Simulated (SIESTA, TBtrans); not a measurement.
# Transport through two Fe(100) faces with their outer planes 2.6 Å apart, first of a series, part 2 of 5

How does the conductance change along a series of junctions, the first being two Fe(100) faces with their outer planes 2.6 Å apart? The current runs along the third cell vector; the first and last atoms are layers of the leads.

SIESTA 5.4.2 and TBtrans 5.4.2; PBE, numerical atomic orbitals (DZP), PseudoDojo norm-conserving files converted to PSML; Green functions with half-infinite leads (the session's first sound run).

So far. Step 2 (The electrode): SIESTA lists orbital radii in bohr. The longest on the lead's atoms, 6.58 bohr, is 3.48 Å, so two such orbitals overlap up to 6.96 Å; the nearest atoms of layers two apart are 10.11 Å apart. The projectors of the pseudopotentials let the Hamiltonian reach a little farther than the overlap.

**3. Self-consistent junction, 0 V, case gap 2.6 Å**

This step: PBE, numerical atomic orbitals (DZP), PseudoDojo norm-conserving files converted to PSML; periodic run of the junction (SIESTA 5.4.2).

The junction runs as a periodic cell, and its Hamiltonian is saved for the transmission.

DEV.fdf reads:

```
SystemLabel DEV
NumberOfAtoms 16
NumberOfSpecies 1
%block ChemicalSpeciesLabel
  1 26 Fe
%endblock ChemicalSpeciesLabel
LatticeConstant 1.0 Ang
%block LatticeVectors
  2.830000 0.000000 0.000000
  0.000000 2.830000 0.000000
  0.000000 0.000000 23.825000
%endblock LatticeVectors
AtomicCoordinatesFormat Ang
%block AtomicCoordinatesAndAtomicSpecies
  0.000000 0.000000 0.707500 1
  1.415000 1.415000 2.122500 1
  0.000000 0.000000 3.537500 1
  1.415000 1.415000 4.952500 1
  0.000000 0.000000 6.367500 1
  1.415000 1.415000 7.782500 1
  0.000000 0.000000 9.197500 1
  1.415000 1.415000 10.612500 1
  0.000000 0.000000 13.212500 1
  1.415000 1.415000 14.627500 1
  0.000000 0.000000 16.042500 1
  1.415000 1.415000 17.457500 1
  0.000000 0.000000 18.872500 1
  1.415000 1.415000 20.287500 1
  0.000000 0.000000 21.702500 1
  1.415000 1.415000 23.117500 1
%endblock AtomicCoordinatesAndAtomicSpecies
%block DM.InitSpin
  1 2.50
  2 2.50
  3 2.50
  4 2.50
  5 2.50
  6 2.50
  7 2.50
  8 2.50
  9 2.50
  10 2.50
  11 2.50
  12 2.50
  13 2.50
  14 2.50
  15 2.50
  16 2.50
%endblock DM.InitSpin
XC.Functional GGA
XC.Authors PBE
PAO.BasisSize DZP
PAO.EnergyShift 0.01 Ry
PAO.SplitNorm 0.15
Mesh.Cutoff 300 Ry
ElectronicTemperature 300 K
Spin polarized
MaxSCFIterations 200
SCF.MustConverge true
SCF.DM.Tolerance 0.0001
SCF.H.Tolerance 0.001 eV
SCF.Mixer.Method Pulay
SCF.Mixer.Weight 0.05
SCF.Mixer.History 10
WriteMullikenPop 1
%block kgrid.MonkhorstPack
  10 0 0 0.0
  0 10 0 0.0
  0 0 2 0.0
%endblock kgrid.MonkhorstPack
%block TS.Elecs
  Left
  Right
%endblock TS.Elecs
%block TS.Elec.Left
  HS ELEC.TSHS
  DM-init bulk
  chemical-potential Left
  semi-inf-direction -A3
  electrode-position 1
  bulk true
  Eta 0.0001 eV
  Out-of-core true
  tbt.Out-of-core false
%endblock TS.Elec.Left
%block TS.Elec.Right
  HS ELEC.TSHS
  DM-init bulk
  chemical-potential Right
  semi-inf-direction +A3
  electrode-position end -1
  bulk true
  Eta 0.0001 eV
  Out-of-core true
  tbt.Out-of-core false
%endblock TS.Elec.Right
%block TS.ChemPots
  Left
  Right
%endblock TS.ChemPots
%block TS.ChemPot.Left
  mu V/2
  contour.eq
    begin
      C-Left
      T-Left
    end
%endblock TS.ChemPot.Left
%block TS.Contour.C-Left
  part circle
  from -110.0 eV + V/2 to -10 kT + V/2
  points 40
  method g-legendre
%endblock TS.Contour.C-Left
%block TS.Contour.T-Left
  part tail
  from prev to inf
  points 10
  method g-fermi
%endblock TS.Contour.T-Left
%block TS.ChemPot.Right
  mu -V/2
  contour.eq
    begin
      C-Right
      T-Right
    end
%endblock TS.ChemPot.Right
%block TS.Contour.C-Right
  part circle
  from -110.0 eV - V/2 to -10 kT - V/2
  points 40
  method g-legendre
%endblock TS.Contour.C-Right
%block TS.Contour.T-Right
  part tail
  from prev to inf
  points 10
  method g-fermi
%endblock TS.Contour.T-Right
TS.Elecs.Neglect.Principal true
TS.Contours.Eq.Pole 2.5 eV
%block TS.Contours.nEq
  neq
%endblock TS.Contours.nEq
%block TS.Contour.nEq.neq
  part line
  from -|V|/2 - 5 kT to |V|/2 + 5 kT
  delta 0.02 eV
  method mid-rule
%endblock TS.Contour.nEq.neq
Diag.ParallelOverK true
SaveElectrostaticPotential true
DM.UseSaveDM true
SolutionMethod diagon
TS.HS.Save true
```

The run is started by

```bash
$ OMP_NUM_THREADS=1 mpirun -n 4 siesta DEV.fdf > s0.scf0.out
```

The program printed:

```text
[set-up: chosen lines alone; mixer, timer, moment and ruler lines and repeats of a warning are left out throughout]
                           *  WELCOME TO SIESTA  *
reinit: Reading from file DEV.fdf
reinit: System Label: DEV
Semicore shell(s) with  8 electrons included in the valence for Fe
# WARNING: This information might be incomplete!
siesta: System type = bulk
initatomlists: Number of atoms, orbitals, and projectors:     16   304   288
redata: Spin configuration                          = collinear
redata: Mesh Cutoff                                 =   300.0000 Ry
redata: Max. number of SCF Iter                     =      200
Total number of electrons:   256.000000
siesta: k-grid: Number of k-points = 116
Attempting to read DM from file... Failed...
InitMesh: MESH = 30 x 30 x 250 = 225000
InitMesh: Mesh cutoff (required, used) =   300.000   304.310 Ry
[...]
iscf     Eharris(eV)        E_KS(eV)     FreeEng(eV)     dDmax    Ef(eV) dHmax(eV)
   scf:    1   -54350.546551   -54502.493233   -54502.533237  0.673464 -2.203564 16.102809
   scf:    2   -54503.700625   -54508.316497   -54508.354656  0.100057 -2.582187 29.032462
   scf:    3   -54514.449551   -54517.045407   -54517.087580  0.047457 -2.597218 14.301181
   scf:    4   -54511.376392   -54527.119112   -54527.151650  0.323785 -3.749248 37.138739
   scf:    5   -54558.331570   -54550.669122   -54550.715306  0.116270 -4.530398  9.540325
   scf:    6   -54552.694170   -54552.172595   -54552.220738  0.019037 -4.554197  2.922315
   scf:    7   -54552.542721   -54552.391246   -54552.439640  0.018239 -4.539195  2.116231
   scf:    8   -54552.551423   -54552.477800   -54552.526543  0.006082 -4.549967  1.386337
   scf:    9   -54552.754213   -54552.664155   -54552.713147  0.046581 -4.577137  1.474200
   scf:   10   -54552.706644   -54552.700523   -54552.749705  0.003643 -4.563307  0.379492
   scf:   11   -54552.740406   -54552.723096   -54552.771906  0.006482 -4.563603  0.647721
   scf:   12   -54552.732911   -54552.747530   -54552.794792  0.021674 -4.575019  1.771699
   scf:   13   -54552.855072   -54552.812350   -54552.858900  0.020738 -4.568760  0.456902
   scf:   14   -54552.816551   -54552.814646   -54552.861012  0.004195 -4.568458  0.591945
   scf:   15   -54552.822517   -54552.818823   -54552.865132  0.003567 -4.565862  0.500367
   scf:   16   -54552.822973   -54552.821076   -54552.867271  0.003178 -4.562815  0.519644
   scf:   17   -54552.827170   -54552.825447   -54552.871652  0.003300 -4.562589  0.114513
   scf:   18   -54552.826144   -54552.825875   -54552.871990  0.001158 -4.564311  0.179030
   scf:   19   -54552.826600   -54552.826250   -54552.872331  0.000535 -4.564833  0.129797
   scf:   20   -54552.826627   -54552.826441   -54552.872483  0.000435 -4.564738  0.117722
   scf:   21   -54552.827155   -54552.826805   -54552.872764  0.000917 -4.564347  0.065735
   scf:   22   -54552.827068   -54552.826943   -54552.872852  0.000380 -4.564183  0.075064
   scf:   23   -54552.827028   -54552.826993   -54552.872876  0.000362 -4.564133  0.065914
   scf:   24   -54552.827461   -54552.827219   -54552.873001  0.001212 -4.563868  0.046258
   scf:   25   -54552.827999   -54552.827607   -54552.873305  0.001755 -4.564002  0.082520
   scf:   26   -54552.828155   -54552.827881   -54552.873481  0.000725 -4.563685  0.049256
   scf:   27   -54552.827931   -54552.827907   -54552.873497  0.000269 -4.563503  0.049289
   scf:   28   -54552.828043   -54552.827977   -54552.873542  0.000195 -4.563182  0.035053
   scf:   29   -54552.828164   -54552.828070   -54552.873587  0.000436 -4.562953  0.021784
   scf:   30   -54552.828229   -54552.828149   -54552.873623  0.000290 -4.562760  0.014842
   scf:   31   -54552.828490   -54552.828316   -54552.873689  0.000751 -4.562535  0.007606
   scf:   32   -54552.828544   -54552.828428   -54552.873723  0.000530 -4.562537  0.005827
   scf:   33   -54552.828441   -54552.828435   -54552.873726  0.000073 -4.562547  0.008169
   scf:   34   -54552.828444   -54552.828439   -54552.873726  0.000060 -4.562542  0.006694
   scf:   35   -54552.828505   -54552.828472   -54552.873735  0.000203 -4.562438  0.005560
   scf:   36   -54552.828526   -54552.828499   -54552.873741  0.000202 -4.562330  0.004253
   scf:   37   -54552.828547   -54552.828523   -54552.873747  0.000132 -4.562228  0.003743
   scf:   38   -54552.828573   -54552.828548   -54552.873752  0.000140 -4.562165  0.003336
   scf:   39   -54552.828587   -54552.828567   -54552.873755  0.000109 -4.562115  0.002944
   scf:   40   -54552.828608   -54552.828588   -54552.873758  0.000098 -4.562086  0.002454
   scf:   41   -54552.828597   -54552.828592   -54552.873759  0.000021 -4.562066  0.002303
   scf:   42   -54552.828653   -54552.828623   -54552.873763  0.000150 -4.561996  0.002670
   scf:   43   -54552.828650   -54552.828636   -54552.873766  0.000074 -4.561971  0.001792
   scf:   44   -54552.828673   -54552.828655   -54552.873769  0.000131 -4.561991  0.001879
   scf:   45   -54552.828691   -54552.828673   -54552.873771  0.000088 -4.562003  0.002322
   scf:   46   -54552.828686   -54552.828679   -54552.873771  0.000048 -4.562013  0.001762
   scf:   47   -54552.828704   -54552.828692   -54552.873772  0.000064 -4.562012  0.001620
   scf:   48   -54552.828727   -54552.828709   -54552.873773  0.000093 -4.562008  0.001465
   scf:   49   -54552.828769   -54552.828739   -54552.873775  0.000165 -4.561940  0.002058
   scf:   50   -54552.828756   -54552.828747   -54552.873775  0.000045 -4.561928  0.001354
   scf:   51   -54552.828759   -54552.828753   -54552.873775  0.000030 -4.561923  0.000876
SCF Convergence by DM+H criterion
max |DM_out - DM_in|         :     0.0000295567
max |H_out - H_in|      (eV) :     0.0008763605
SCF cycle converged after 51 iterations
[...]
siesta: E_KS(eV) =           -54552.8288
[...]
Max    1.259957    constrained
[...]
siesta: Final energy (eV):
siesta:  Band Struct. =   -9297.695452
siesta:       Kinetic =   25095.514332
siesta:       Hartree =   17118.953761
siesta:         Edftu =       0.000000
siesta:       Eso     =       0.000000
siesta:    Ext. field =       0.000000
siesta:         Exch. =   -7326.192508
siesta:         Corr. =    -419.017115
siesta:     Bulk bias =       0.000000
siesta:   Exch.-corr. =   -7745.209622
siesta:  Ion-electron =  -60855.011412
siesta:       Ion-ion =  -28167.075811
siesta:       Ekinion =       0.000000
siesta: D3 dispersion =       0.000000
siesta:         Total =  -54552.828753
siesta:         Fermi =      -4.561923
siesta: Atomic forces (eV/Ang):
siesta:      1    0.000000   -0.000000   -0.032684
siesta:      2    0.000000    0.000000   -0.045825
siesta:      3   -0.000000    0.000000   -0.023661
siesta:      4    0.000000   -0.000000   -0.015540
siesta:      5    0.000000    0.000000   -0.130812
siesta:      6    0.000000   -0.000000   -0.018378
siesta:      7   -0.000000    0.000000   -0.038972
siesta:      8    0.000000    0.000000    1.259957
siesta:      9    0.000000   -0.000000   -1.259956
siesta:     10   -0.000000    0.000000    0.038974
siesta:     11    0.000000    0.000000    0.018378
siesta:     12    0.000000   -0.000000    0.130812
siesta:     13   -0.000000   -0.000000    0.015540
siesta:     14    0.000000    0.000000    0.023661
siesta:     15   -0.000000    0.000000    0.045824
siesta:     16    0.000000   -0.000000    0.032684
siesta: ----------------------------------------
siesta:    Tot    0.000000    0.000000    0.000000
[...]
WARNING: BASIS_ENTHALPY and BASIS_HARRIS_ENTHALPY files are deprecated. They will be removed in future releases.
[...]
Mulliken Atomic Populations:
Atom #   charge [q] valence [e]      Sz [e]  Species
     1    -0.000484   16.000484    2.204452  Fe
     2    -0.000583   16.000583    2.217698  Fe
     3    -0.000499   16.000499    2.235427  Fe
     4    -0.003826   16.003826    2.239385  Fe
     5    -0.001616   16.001616    2.293928  Fe
     6    -0.006196   16.006196    2.347607  Fe
     7    -0.153370   16.153370    2.400793  Fe
     8     0.166576   15.833424    2.948359  Fe
     9     0.166574   15.833426    2.948357  Fe
    10    -0.153372   16.153372    2.400792  Fe
    11    -0.006197   16.006197    2.347607  Fe
    12    -0.001616   16.001616    2.293928  Fe
    13    -0.003825   16.003825    2.239385  Fe
    14    -0.000498   16.000498    2.235427  Fe
    15    -0.000582   16.000582    2.217698  Fe
    16    -0.000484   16.000484    2.204452  Fe
-------------------------------------------
 Total    -0.000000               37.775296
[...]
Job completed
Job completed
```

Elapsed: 3.5 min, on 4 MPI ranks of Intel Xeon 6975P-C (Granite Rapids), shared host; peak memory 0.96 GiB.

This step gave:

| Item | Value |
| --- | --- |
| free energy | -54552.8738 eV |
| Fermi energy | -4.562 eV |
| orbitals | 304 |

Mulliken moment by atom:

```tsv
atom	Mulliken moment (μB)
Fe1	2.20
Fe2	2.22
Fe3	2.23
Fe4	2.24
Fe5	2.29
Fe6	2.35
Fe7	2.40
Fe8	2.95
Fe9	2.95
Fe10	2.40
Fe11	2.35
Fe12	2.29
Fe13	2.24
Fe14	2.23
Fe15	2.22
Fe16	2.20
```

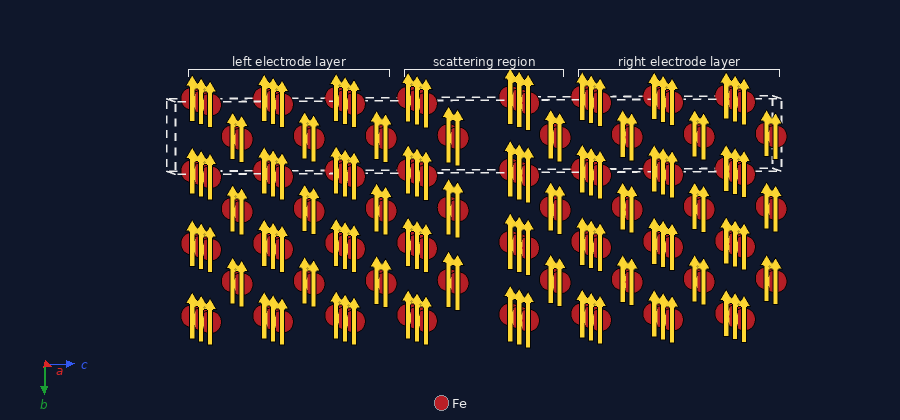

Mulliken moment as arrows, the longest 2.95 μB. Up and down stand for the sign. Arrows give size and sign along the axis of quantisation, drawn up and down the page. 2×3×1 cells are drawn. Some periodic images of atoms are drawn too.

The potential energy less E_F, planar mean oscillates, so the rows of the table below give means over windows of 1.43 Å about each position, cut where the curve ends. Its first 14 maxima inside the range that stand out by 2 % of the span (Å: eV): 1.4: -5.92, 2.9: -5.94, 4.3: -5.99, 5.6: -5.96, 7.1: -5.95, 8.5: -6.00, 9.9: -6.27, 11.9: 2.13, 13.9: -6.27, 15.3: -6.00, 16.8: -5.95, 18.2: -5.96, 19.5: -5.99, 21.0: -5.94. Its first 14 minima: 0.7: -22.5, 2.1: -22.6, 3.5: -22.6, 5.0: -22.6, 6.4: -22.6, 7.8: -22.6, 9.2: -22.6, 10.6: -22.8, 13.2: -22.8, 14.6: -22.6, 16.0: -22.6, 17.4: -22.6, 18.9: -22.6, 20.3: -22.6.

Electrostatic, planar mean. Table of potential energy less E_F, planar mean by z; means over each step:

```tsv
z (Å)	potential energy less E_F, planar mean (eV)
0.71	-13.3
2.15	-13.3
3.58	-13.3
5.01	-13.3
6.44	-13.3
7.87	-13.3
9.30	-13.5
10.73	-12.4
12.16	-0.720
13.59	-13.6
15.02	-13.5
16.45	-13.4
17.88	-13.4
19.31	-13.4
20.74	-13.4
22.17	-13.4
23.60	-16.2
```

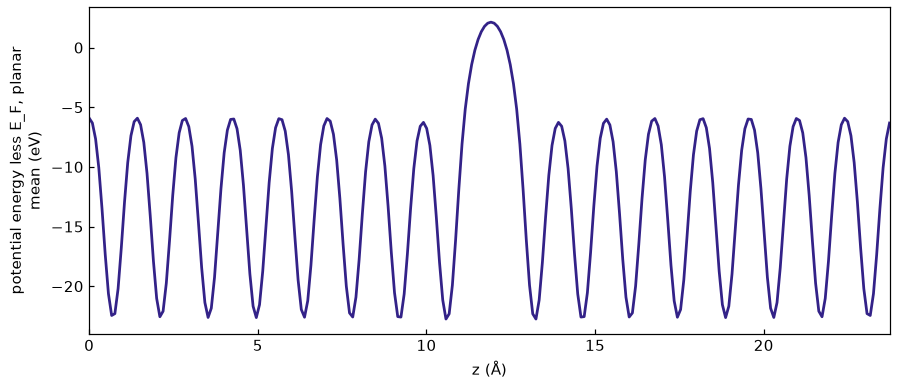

Potential energy less E_F, planar mean, plotted against z.

This run is periodic; the leads' self-energies come in only at the next step. The largest force on an atom between the electrode layers is 1.3 eV/Å, so this geometry lies well off its minimum at this level.

(Part 2 of 5 ends here.)

[Logs are printed without paths, hosts, clocks, repeated set-up lines and the standing remarks that a program may print on its own settings, such as how far it seeks lower states.]

[Hosts, paths, dates, database ids (printed as entryN), source tags and the programs' standing remarks are cut or masked in the printed files.]

[The hand estimate by Mott's formula is printed only where it lies within 25 % of the full integral.]
